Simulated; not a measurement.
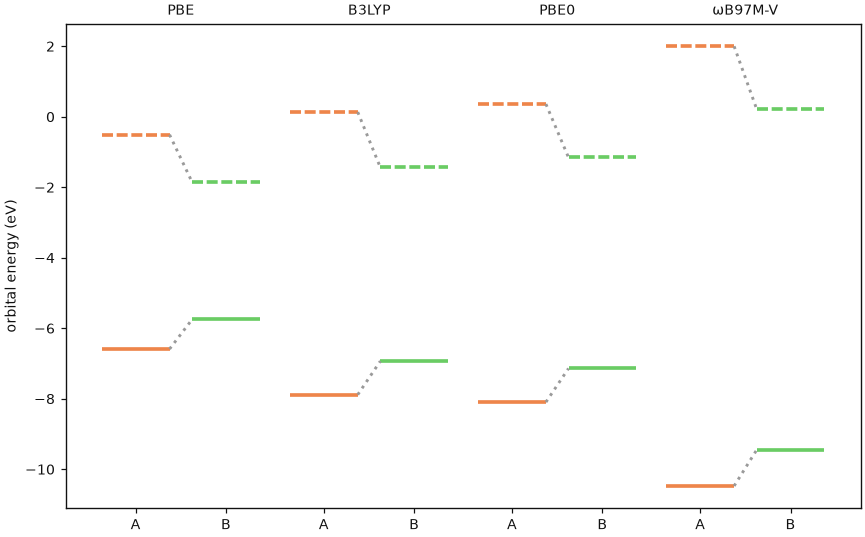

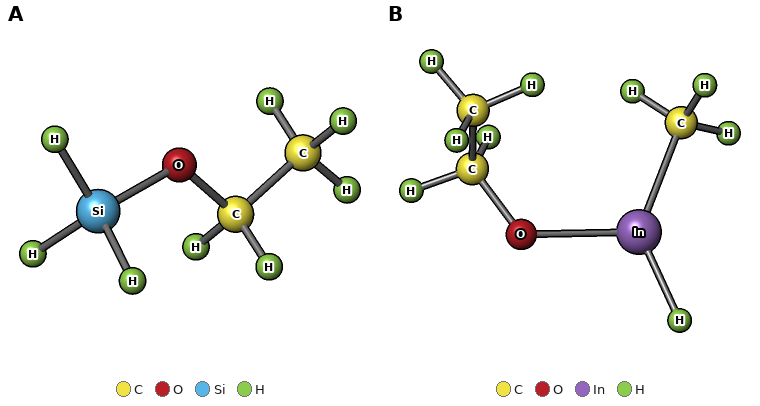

One change: A, C₂H₈OSi (SMILES CCO[SiH3]), becomes B, C₃H₉InO (SMILES CC[O][InH][CH3]). SiH₃ on O is replaced by CH₄In (bound through In). HOMO (solid) and LUMO (dashed) computed in def2-TZVPP at PBE0-D4/def2-TZVP geometries, both minima by their frequencies, gas phase. Empty levels above zero depend strongly on the basis.

**What does the change do to HOMO and LUMO?**

PBE: the HOMO rises by 0.84 eV, the LUMO falls by 1.35 eV, and the separation goes from 6.08 to 3.89 eV. B3LYP: the HOMO rises by 0.95 eV, the LUMO falls by 1.57 eV, and the separation goes from 8.02 to 5.50 eV. PBE0: the HOMO rises by 0.96 eV, the LUMO falls by 1.52 eV, and the separation goes from 8.46 to 5.99 eV. ωB97M-V: the HOMO rises by 1.02 eV, the LUMO falls by 1.78 eV, and the separation goes from 12.47 to 9.67 eV.

**Do the functionals agree on the effect?**

They agree on the direction for both levels; the HOMO shift lies between 0.84 and 1.02 eV and the LUMO shift between −1.78 and −1.35 eV, while the separations themselves differ by up to 6.4 eV between functionals.

Note: core potentials past krypton; spin-orbit coupling is left out, and with In it can shift these values; one conformer of each flexible molecule.
